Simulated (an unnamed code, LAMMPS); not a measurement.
# Aqueous Rb+ and HSO4-, 2.2 mol of salt per kg of water at 360 K (82 atoms): cost and accuracy of settings, part 2 of 4

Aim: see how far forces, energy, pressure and gap of aqueous Rb+ and HSO4-, 2.2 mol of salt per kg of water at 360 K (82 atoms) move when the settings change, and what each change costs. A setting counts as converged where the r.m.s. difference of forces stays under 1 % of the r.m.s. force.

unnamed code; Kohn-Sham DFT, PBE+D4, PAW (set soft_2), plane waves.

The cell: 29 O, 1 S, 51 H and 1 Rb. The network of contacts between molecules at the start is that of the classical potential that made the cell. The concentration wasn't checked against solubility and may exceed it. The density was typed from a rule of thumb and may lie off the real one at this temperature. Only the Γ point is sampled in the main run, in a cell whose shortest periodic width is 9 Å.

So far. Step 3 (Plane-wave single point): The r.m.s. force component of 0.65 eV/Å and the pressure of -0.97 GPa set the scale for the differences below.

**4. K-mesh 2×2×2**

Large cells are often run on few k-points; this run checks whether the reference had enough.

File input.yaml:

```yaml
crystal:
  lattice:
    - [9.41076, 0.0, 0.0]
    - [0.0, 9.41076, 0.0]
    - [0.0, 0.0, 9.41076]
  atoms:
    [... the 82 atom lines of step 3 ...]
kpoints:
  mp_grid: { grid: [2, 2, 2] }
hamiltonian:
  xc: pbe
  dispersion: d4
scf:
  occupations: { method: fixed }
output:
  forces: true
  stress: true
  populations: true
  dos:
    method: { smearing: { sigma: 0.1 } }
    de: 0.1
    projected: { site_lists: { H: [H], O: [O], Rb: [Rb], S: [S] } }
  eigenvalues: true
```

On the command line:

```console
$ dft run input.yaml --threads 4 --pin off --max-ram 8192MiB --backend cpu --events-out ev --progress --plain --runs-dir out
```

Numbers of over 12 decimals in the logs are rounded to 6 here.

Output:

```text
[...]
Crystal: 82 atoms, lattice volume = 833.440 Å³
Basis set: ecut = 420 eV, 16279 PW (Γ), exchange–correlation on 128×128×128 points (8 copies of the dense FFT grid, shifted against one another)
Bands: 202, of which v1, the nominal top of the filled ones, is band 120 counted from 1 (119 counted from 0)
Symmetry: 1 space group operations
[...]
k-points: 8
[...]
SCF iter   1: F=—  HF=-21445.973714 eV  |F-HF|=—  |Δ(HF+E_count)|=         —  Δρ=3.27e-3  dr2=1.28e-1  ethr=1.77e-3  ⟨swp⟩=4.8  Hψ=6066  notcnv=0  defer=633
[...]
SCF iter   8: F=—  HF=-21445.893706 eV  |F-HF|=—  |Δ(HF+E_count)|=   7.74e-7  Δρ=9.00e-6  dr2=6.00e-7  ethr=6.09e-10  ⟨swp⟩=3.0  Hψ=2259  notcnv=0  defer=614
SCF iter   9: F=-21445.893706 eV  HF=-21445.893706 eV  |F-HF|=9.17e-9  |Δ(HF+E_count)|=   7.75e-8  Δρ=1.79e-6  dr2=2.55e-8  ethr=4.17e-11  ⟨swp⟩=17.0  Hψ=12834  notcnv=0
SCF 1 converged in 9 iterations: F = -21445.893706 eV  dr2 = 2.55e-8
[...]
SCF converged after 9 iterations
Free energy (F): -21445.893706 eV
[...]
Internal energy: -21445.893706 eV  (E = F + TS)
E sigma→0 (E₀):  -21445.893706 eV
Fermi energy:    -1.537072 eV
[...]
Σ components = -21445.893706   (vs F -21445.893706, Δ=0.00e0)
--- Forces (eV/Å), atoms counted from 1 ---
  atom   1  O      0.80388511     2.25651843     1.43938346
  atom   2  S     -1.49189547     0.13018680     0.04346565
  atom   3  O      1.10626537    -0.54100226    -2.54127112
  atom   4  O      0.99626276    -1.34323115     1.03018219
[...]
atom  82  Rb    -0.14762579     0.08890452    -0.11278122
  max |Σ_I F_I| component: 2.52e-5 eV/Å
--- Stress (GPa, compression-positive) ---
       -1.317723       0.064021       0.004231
        0.064021      -0.421171       0.060924
        0.004231       0.060924      -1.216288
  P = ⅓ Tr σ = -0.9851 GPa (-9.851 kbar)
--- Band table (eV; the first three rows and the last of 8) ---
[...]
--- Löwdin populations: 82 sites ---
  site symbol       q [e]
     0      O      6.6536
     1      S      3.4374
     2      O      6.7524
[...]
81     Rb      8.1273
  spilling = 0.011843 (of n_electrons = 240.000000)
```

Elapsed: 1.8 min, on 4 threads of Arm Neoverse N1, shared host; peak memory 3.5 GiB; 6 min of CPU time.

Forces differ from the reference by 7.0 meV/Å r.m.s., 1.1 % of their size, over a tolerance of 1 %; the energy by -1.1 meV/atom and the gap by +0.0069 eV. It took 1.8 min and 9 cycles; the reference's time can't be set against it, since the two runs asked for unlike analyses. This is the tighter run, so the reference isn't converged in this setting (nor is this run shown to be).

**5. Charge -1 (smearing 0.025 eV, spin polarised)**

One electron is added with the atoms held, which probes the frontier levels; spin is allowed. Besides, the occupations change to fermi-dirac smearing of 0.025 eV.

input.yaml, the sections that differ from step 4:

```yaml
total_charge: -1
kpoints:
  mp_grid: { grid: [1, 1, 1] }
scf:
  occupations: { method: fermi_dirac, width: 0.025 }
  lower_state_search: "off"
output:
  forces: true
  stress: true
  populations: true
  dos:
    method: { smearing: { sigma: 0.08 } }
    de: 0.1
    projected: { site_lists: { H: [H], O: [O], Rb: [Rb], S: [S] } }
  eigenvalues: true
  write_density: true
  write_potential: true
  volumetric_format: npy
magnetization:
  spin_polarized: true
# crystal, hamiltonian: as in step 4
```

Output:

```text
[...]
Crystal: 82 atoms, lattice volume = 833.440 Å³
Basis set: ecut = 420 eV, 16279 PW (Γ), exchange–correlation on 128×128×128 points (8 copies of the dense FFT grid, shifted against one another)
Bands: 203, of which v1, the nominal top of the filled ones, is band 121 counted from 1 (120 counted from 0)
Symmetry: 1 space group operations
[...]
k-points: 1
[...]
SCF iter   1: F=—  HF=-21468.895416 eV  |F-HF|=—  |Δ(HF+E_count)|=         —  Δρ=5.18e-2 (↑5.18e-2 ↓5.18e-2)  dr2=8.66e1  dr2_m=0.00e0  M=0.000 μB ∫|m|=0.000 μB  β_m=0.30  ethr=3.10e-3  ⟨swp⟩=6.0  Hψ=966  notcnv=0  defer=53
[...]
spin=Collinear: Resta preconditioning applied to the charge; magnetization (m = ρ↑ − ρ↓) channel mixes plain (no charge-response kernel on spin).
SCF iter   2: F=—  HF=-21448.656864 eV  |F-HF|=—  |Δ(HF+E_count)|=    2.02e1  Δρ=2.58e-2 (↑2.58e-2 ↓2.58e-2)  dr2=2.01e1  dr2_m=0.00e0  M=0.000 μB ∫|m|=0.000 μB  β_m=0.41  ethr=3.10e-3  ⟨swp⟩=3.0  Hψ=369  notcnv=0  defer=74
SCF iter   3: F=—  HF=-21443.829171 eV  |F-HF|=—  |Δ(HF+E_count)|=    4.83e0  Δρ=1.19e-2 (↑1.19e-2 ↓1.19e-2)  dr2=2.62e0  dr2_m=0.00e0  M=0.000 μB ∫|m|=0.000 μB  β_m=0.63  ethr=3.10e-3  ⟨swp⟩=2.0  Hψ=361  notcnv=0  defer=76
[...]
SCF iter  12: F=—  HF=-21443.324828 eV  |F-HF|=—  |Δ(HF+E_count)|=   2.45e-6  Δρ=2.17e-6 (↑2.17e-6 ↓2.17e-6)  dr2=1.95e-7  dr2_m=0.00e0  M=0.000 μB ∫|m|=0.000 μB  β_m=0.70  ethr=8.20e-10  ⟨swp⟩=2.0  Hψ=246  notcnv=0  defer=76
SCF iter  13: F=-21443.324828 eV  HF=-21443.324828 eV  |F-HF|=4.34e-8  |Δ(HF+E_count)|=   4.29e-7  Δρ=5.77e-7 (↑5.77e-7 ↓5.77e-7)  dr2=1.70e-8  dr2_m=0.00e0  M=0.000 μB ∫|m|=0.000 μB  ethr=4.15e-11  ⟨swp⟩=19.0  Hψ=1822  notcnv=0
SCF 1 converged in 13 iterations: F = -21443.324828 eV  dr2 = 1.70e-8
[...]
SCF converged after 13 iterations
Magnetization: 0.0000 μB (120.5000 up, 120.5000 down)
Absolute magnetization: 0.0000 μB (∫|ρ↑−ρ↓|)
[...]
Per-site moments (μB) at R_I (Å): [(0.0, 0.414794), (0.0, 0.584237), (0.0, 0.584237), (0.0, 0.594622), (0.0, 0.594272), (0.0, 0.414794), (0.0, 0.412488), (0.0, 0.412510), [...]
Free energy (F): -21443.324828 eV
[...]
Internal energy: -21443.290171 eV  (E = F + TS)
E sigma→0 (E₀):  -21443.307500 eV
Entropy (-TS):   -0.034657 eV (-0.423 meV/atom)
Fermi energy:    2.551555 eV
[...]
Σ components = -21443.324828   (vs F -21443.324828, Δ=0.00e0)
--- Forces (eV/Å), atoms counted from 1 ---
  atom   1  O      0.91391919     2.32458317     1.43261522
  atom   2  S     -1.50767491    -0.00619916     0.05307896
  atom   3  O      1.17386769    -0.47645596    -2.65004912
  atom   4  O      0.97122878    -1.38744957     1.08352193
[...]
atom  82  Rb    -0.14612047     0.11662474    -0.11269362
  max |Σ_I F_I| component: 3.70e-5 eV/Å
--- Stress (GPa, compression-positive) ---
       -0.939069       0.063435      -0.020643
        0.063435      -0.089711       0.117964
       -0.020643       0.117964      -0.871441
  P = ⅓ Tr σ = -0.6334 GPa (-6.334 kbar)
--- Band table (eV) ---
[...]
--- Löwdin populations: 82 sites ---
  site symbol       q [e]    m [muB]
     0      O      6.6599     0.0000
     1      S      3.4456     0.0000
     2      O      6.7579     0.0000
[...]
81     Rb      8.2328     0.0000
  spilling = 0.012068 (of n_electrons = 241.000000)
```

Run time: 31 s. Hardware: 4 threads; peak memory 1.2 GiB.

The program notes that spin was on with no starting moments.

Keys that differ from the reference: magnetization.spin_polarized = true, scf.lower_state_search = "off", scf.occupations.method = "fermi_dirac", scf.occupations.width = 0.025 and total_charge = -1.

Forces differ from the reference by 71 meV/Å r.m.s., 11 % of their size. The charged cell sits on a uniform background, and 2 levels, counted over both spins, are partly filled, with a moment of 0.00 μB; smearing, self-interaction or a start without moments can each leave the charge so.

Read from the output:

```
free energy                             : -21443.3248 eV
free energy per atom                    : -261.5040 eV/atom
SCF cycles                              : 13
pressure                                : -0.6334 GPa
r.m.s. force component                  : 0.6116 eV/Å
longest force                           : 2.937 eV/Å
Fermi energy                            : 2.552 eV
levels partly filled by over 2 per cent : 2
spilling of the projection              : 0.01207
```

Length of the force by element and coordination:

| element | coordination | atoms | mean length of the force (eV/Å) | spread | least | most |
| --- | --- | --- | --- | --- | --- | --- |
| H | all | 51 | 0.970 | 0.258 | 0.242 | 1.50 |
| O | all | 29 | 0.909 | 0.704 | 0.172 | 2.94 |
| O | 1 | 3 | 2.39 | 0.396 | 2.01 | 2.94 |
| O | 2 | 20 | 0.741 | 0.563 | 0.172 | 2.88 |
| O | 3 | 6 | 0.729 | 0.187 | 0.480 | 1.09 |
| Rb | all | 1 | 0.218 | 0 | 0.218 | 0.218 |
| S | all | 1 | 1.51 | 0 | 1.51 | 1.51 |

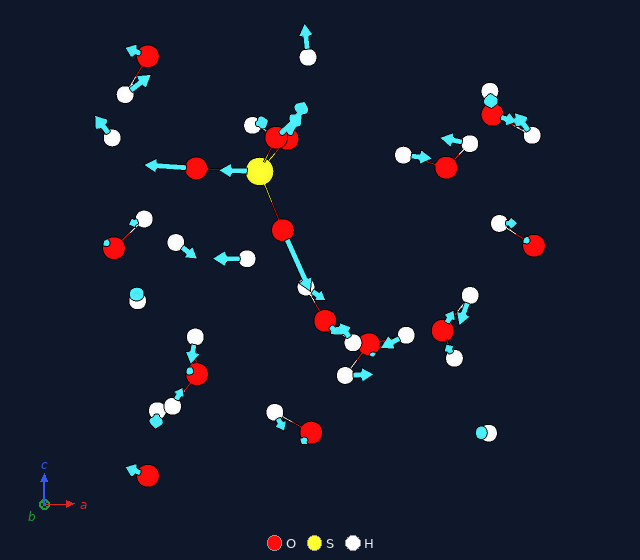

Forces as arrows; the longest in the cell is 2.94 eV/Å. Drawn is a slice 4 Å thick, seen along the normal of the ac plane. Bonds to atoms that aren't drawn are left out.

Löwdin charges by element and coordination (they lack the spilled electrons, 0.035 e an atom on average):

| element | coordination | atoms | mean charge (e) | spread | least | most |
| --- | --- | --- | --- | --- | --- | --- |
| H | all | 51 | 0.377 | 0.0104 | 0.351 | 0.400 |
| O | all | 29 | -0.712 | 0.0304 | -0.792 | -0.650 |
| O | 1 | 3 | -0.769 | 0.0165 | -0.792 | -0.757 |
| O | 2 | 20 | -0.698 | 0.0208 | -0.730 | -0.650 |
| O | 3 | 6 | -0.727 | 0.0206 | -0.754 | -0.703 |
| Rb | all | 1 | 0.767 | 0 | 0.767 | 0.767 |
| S | all | 1 | 2.55 | 0 | 2.55 | 2.55 |

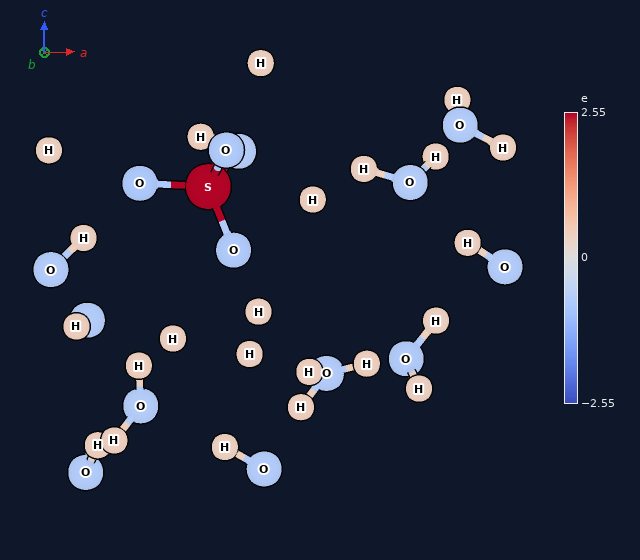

Atoms coloured by Löwdin charge. Drawn is a slice 4 Å thick, seen along the normal of the ac plane. Bonds to atoms that aren't drawn are left out.

States in the cell by windows of 1 eV, zero at the Fermi level; the larger projections on atomic orbitals stand beside the total:

| from (eV) | to (eV) | total up | total down | O p | H s | O s |
| --- | --- | --- | --- | --- | --- | --- |
| -14 | -13 | 0.0 | 0.0 | 0.0 | 0.0 | 0.0 |
| -13 | -12 | 5.9 | 5.9 | 4.1 | 1.4 | 0.4 |
| -12 | -11 | 9.2 | 9.2 | 12.4 | 5.3 | 0.2 |
| -11 | -10 | 14.1 | 14.1 | 19.4 | 7.2 | 0.6 |
| -10 | -9 | 2.8 | 2.8 | 4.0 | 1.0 | 0.3 |
| -9 | -8 | 5.0 | 5.0 | 8.2 | 0.8 | 0.8 |
| -8 | -7 | 12.0 | 12.0 | 19.9 | 1.7 | 2.0 |
| -7 | -6 | 11.4 | 11.4 | 19.8 | 0.9 | 1.6 |
| -6 | -5 | 16.2 | 16.2 | 31.6 | 0.2 | 0.2 |
| -5 | -4 | 12.4 | 12.4 | 24.4 | 0.1 | 0.0 |
| -4 | -1 | 0.0 | 0.0 | 0.0 | 0.0 | 0.0 |
| -1 | 0 | 0.6 | 0.6 | 0.0 | 0.6 | 0.3 |
| 0 | 1 | 0.4 | 0.4 | 0.0 | 0.4 | 0.2 |
| 1 | 2 | 2.0 | 2.0 | 0.4 | 2.1 | 0.6 |
| 2 | 3 | 4.2 | 4.2 | 0.8 | 4.5 | 1.2 |
| 3 | 4 | 10.8 | 10.8 | 2.5 | 9.1 | 2.0 |
| 4 | 5 | 9.3 | 9.3 | 1.9 | 5.8 | 1.1 |

The curve was stored every 0.10 eV, coarse against its broadening of 0.08 eV, so these counts are rough.

Between -26 and -14 eV lie 58 more states.

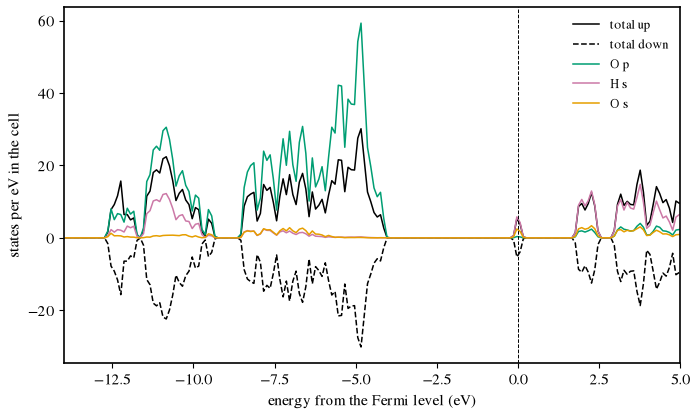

Total and projected density of states, with the broadening of the input. Down spins are drawn downwards.

The levels nearest the highest filled one (over half full), pooled over k-points and spins:

| level less the highest filled one (eV) | occupation |
| --- | --- |
| -0.310 | 1 |
| -0.310 | 1 |
| -0.169 | 1 |
| -0.169 | 1 |
| 0 | 1 |
| 0 | 1 |
| 4.22 | 0.5 |
| 4.22 | 0.5 |
| 6.09 | 0 |
| 6.09 | 0 |
| 6.17 | 0 |
| 6.17 | 0 |

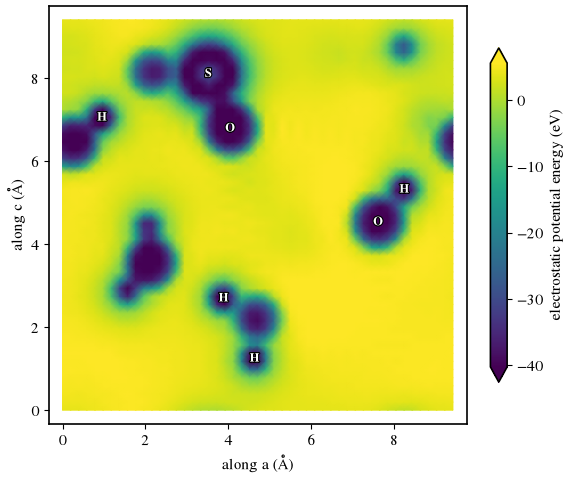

Electrostatic potential energy in the ac plane at fractional y = 0.420, with atoms of S and O and H within 0.2 Å of it. With pseudopotentials it is smooth inside the atoms' cores, unlike the true potential. The map starts off the cell's origin, so that atoms lie inside it.

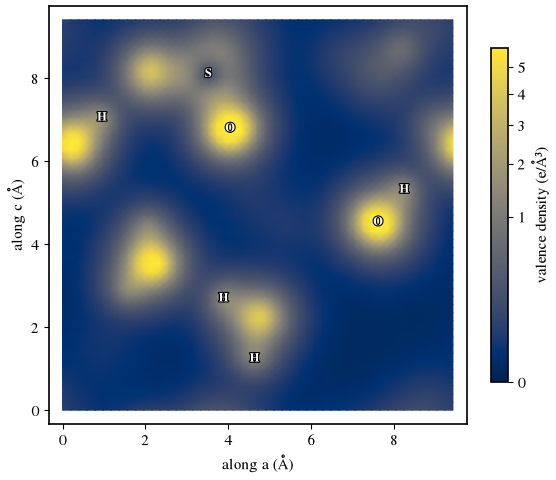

Valence density in the ac plane at fractional y = 0.420, with atoms of S and O and H within 0.2 Å of it. It is the smooth field of the valence electrons, not physical close to the nuclei. The map starts off the cell's origin, so that atoms lie inside it. The colour scale is stretched toward low values.

**6. Functional PBE0+D4**

PBE0 mixes in a quarter of exact exchange at all ranges. Besides, the parameters of the dispersion term change with the functional.

This step: Kohn-Sham DFT, PBE0+D4, PAW (set soft_2), plane waves (unnamed code).

input.yaml, the sections that differ from step 5:

```yaml
hamiltonian:
  xc: pbe0
  dispersion: d4
scf:
  occupations: { method: fixed }
output:
  forces: true
  stress: true
  populations: true
  dos:
    method: { smearing: { sigma: 0.08 } }
    de: 0.1
    projected: { site_lists: { H: [H], O: [O], Rb: [Rb], S: [S] } }
  eigenvalues: true
# crystal, kpoints: as in step 5
# total_charge: removed
# magnetization: removed
```

Output:

```text
Warning: output.stress: scf.convergence.dr2_threshold = 1e-7 eV (the SCF's general default) is looser than the 1.6e-9 eV advised for a printed stress (1e-10 eV for each atom of the cell: 82, of which 16 are counted). What an SCF threshold leaves in a stress goes as its square root, and in the free energy as the threshold itself, and one threshold admits the most on a small cell: [...]
Warning: output.stress: scf.exx.energy_threshold = 1e-6 eV is looser than the 1.6e-7 eV advised for a stress under a hybrid functional (1e-8 eV for each atom of the cell: 82, of which 16 are counted). Every SCF of the exchange loop can meet its threshold on dr2 while the loop round them stops early: [...]
[...]
davidson cushion auto → on  (no smearing: the cushion is to keep the highest requested band from converging to the state above it; pin scf.eigensolver.cushion to override)
Crystal: 82 atoms, lattice volume = 833.440 Å³
Basis set: ecut = 420 eV, 16279 PW (Γ), exchange–correlation on 128×128×128 points (8 copies of the dense FFT grid, shifted against one another)
Bands: 202, of which v1, the nominal top of the filled ones, is band 120 counted from 1 (119 counted from 0)
Symmetry: 1 space group operations
[...]
k-points: 1
[...]
SCF iter   1: F=—  HF=-21445.658394 eV  |F-HF|=—  |Δ(HF+E_count)|=         —  Δρ=3.29e-3  dr2=1.33e-1  ethr=1.77e-3  ⟨swp⟩=9.0  Hψ=1124  notcnv=0
[...]
SCF iter   4: F=-21445.585232 eV  HF=-21445.585960 eV  |F-HF|=7.27e-4  |Δ(HF+E_count)|=   2.39e-3  Δρ=3.80e-4  dr2=8.70e-4  ethr=1.78e-6  ⟨swp⟩=3.0  Hψ=545  notcnv=0
SCF 1 stopped early in 4 iterations: F = -21445.585232 eV  dr2 = 8.70e-4
[...]
Exchange kernel: α = 0.2500, full range, Wigner–Seitz truncation, v(0) = 3035.2346 eV·Å³, q-mesh 1×1×1, nearest image of the exchange supercell L = 9.41 Å, pair-density grid 48×48×48, without the augmentation charges, whose exchange is taken in its separable form (sized by the pseudopotential files, 64×64×64 at the most)
Frozen-core exchange: fock
SCF iter   1: F=—  HF=-21446.559721 eV  |F-HF|=—  |Δ(HF+E_count)|=         —  Δρ=5.68e-3  dr2=1.99e-1  ethr=3.63e-6  ⟨swp⟩=9.0  Hψ=1075  notcnv=0
[...]
SCF iter   5: F=—  HF=-21446.586780 eV  |F-HF|=—  |Δ(HF+E_count)|=   1.65e-3  Δρ=2.42e-4  dr2=4.54e-4  ethr=2.18e-7  ⟨swp⟩=6.0  Hψ=589  notcnv=0
SCF iter   6: F=-21446.586637 eV  HF=-21446.586655 eV  |F-HF|=1.79e-5  |Δ(HF+E_count)|=   1.26e-4  Δρ=5.97e-5  dr2=2.24e-5  ethr=1.69e-7  ⟨swp⟩=3.0  Hψ=540  notcnv=0
SCF 2 stopped early in 6 iterations: F = -21446.586637 eV  dr2 = 2.24e-5
  Residual-converged pass: ⟨swp⟩=4.0  Hψ=561  notcnv=0  max |occ|·‖R‖ = 4.3e-6 eV (tolerance 6.7e-6 eV)  dr2=2.28e-5  dr2_onsite=9.69e-7  max |Δocc| = 0.0e0
hybrid outer 1: dexx = +1.008e-1 eV, tail = 1.35e-4 eV
[...]
Frozen-core exchange: fock
SCF iter   1: F=—  HF=-21446.585937 eV  |F-HF|=—  |Δ(HF+E_count)|=         —  Δρ=3.74e-5  dr2=5.70e-6  ethr=2.82e-7  ⟨swp⟩=6.0  Hψ=500  notcnv=0
[...]
SCF iter   5: F=-21446.585940 eV  HF=-21446.585940 eV  |F-HF|=7.20e-10  |Δ(HF+E_count)|=   6.71e-9  Δρ=7.09e-7  dr2=7.67e-9  ethr=9.69e-12  ⟨swp⟩=3.0  Hψ=548  notcnv=0
SCF 3 converged in 5 iterations: F = -21446.585940 eV  dr2 = 7.67e-9
[...]
hybrid outer 2: dexx = +2.567e-6 eV, tail = 3.66e-8 eV, Δε = 1.71e-3 eV (about 3.08e-5 eV left of the loop's levels), ΔF = 4.19e-3 eV/Å (tail 3.69e-4)
hybrid SCF converged: 2 outer / 11 inner (+4 warm-up), last move |dexx| = 2.57e-6 eV, tail = 3.66e-8 eV
Stability not checked: this state was not tested for a lower state beside it, because the functional holds exact exchange (a hybrid, or Hartree-Fock), whose exchange loop this test does not read (fock_operator; see scf.lower_state_search)
Free energy (F): -21446.585940 eV
Frozen-core exchange: fock
[...]
Internal energy: -21446.585940 eV  (E = F + TS)
E sigma→0 (E₀):  -21446.585940 eV
Fermi energy:    -3.386567 eV
[...]
Σ components = -21446.585940   (vs F -21446.585940, Δ=3.64e-12)
--- Forces (eV/Å), atoms counted from 1 ---
  atom   1  O     -0.09112900     1.87580759     1.19408253
  atom   2  S     -1.49803886     0.21913424     0.06723656
  atom   3  O      0.62509383    -0.53975677    -1.35663306
  atom   4  O      0.76320573    -0.38803768     0.23195702
[...]
atom  82  Rb    -0.13700404     0.05431526    -0.10807163
  max |Σ_I F_I| component: 6.45e-4 eV/Å
--- Stress (GPa, compression-positive) ---
       -3.975438       0.114322       0.145034
        0.114322      -2.836629      -0.018737
        0.145034      -0.018737      -3.707277
  P = ⅓ Tr σ = -3.5064 GPa (-35.064 kbar)
--- Band table (eV) ---
[...]
--- Löwdin populations: 82 sites ---
  site symbol       q [e]
     0      O      6.6720
     1      S      3.3703
     2      O      6.7810
[...]
81     Rb      8.1087
  spilling = 0.011840 (of n_electrons = 240.000000)
```

Run time: 3.1 min. Hardware: 4 threads; peak memory 1.6 GiB; 8.1 min of CPU time.

The program notes that the exchange threshold is loose for the stress and the SCF threshold is loose for the stress.

Forces differ from the reference by 374 meV/Å r.m.s., 58 % of their size; the pressure by -2.5 GPa and the gap by +2.7 eV. It took 3.1 min and 15 cycles; the reference's time can't be set against it, since the two runs asked for unlike analyses.

(Continued in part 3 of 4.)

[Logs are printed without paths, hosts, clocks, repeated set-up lines and the standing remarks that a program may print on its own settings, such as how far it seeks lower states.]

[Hosts, paths, dates, database ids (printed as entryN), source tags and the programs' standing remarks are cut or masked in the printed files.]
